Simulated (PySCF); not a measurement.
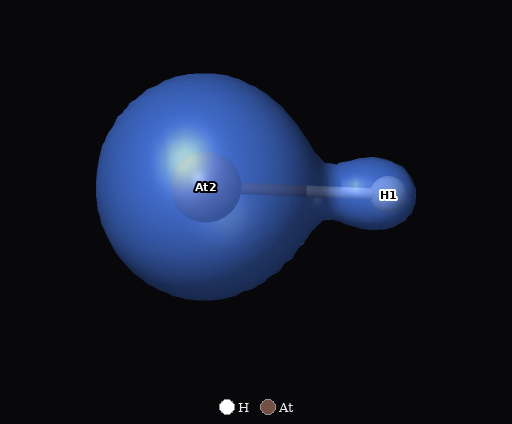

Figure 1: HAt. Isosurface of the total electron density at 0.8 e/Å³ (blue), seen from one side.

Level of theory: PBE0/x2c-TZVPPall, spin-free X2C-1e, Gaussian nucleus, at a bond length of 1.697 Å (PySCF 2.14.0).

Which contacts does the surface bridge?

At this value the surface is in one piece. It bridges the sampled At–H (1.70 Å) contact, where the density stays above the isovalue. On the grid the lowest density along these lines, outside the cores, is 0.94 e/Å³ (At–H, 1.70 Å).
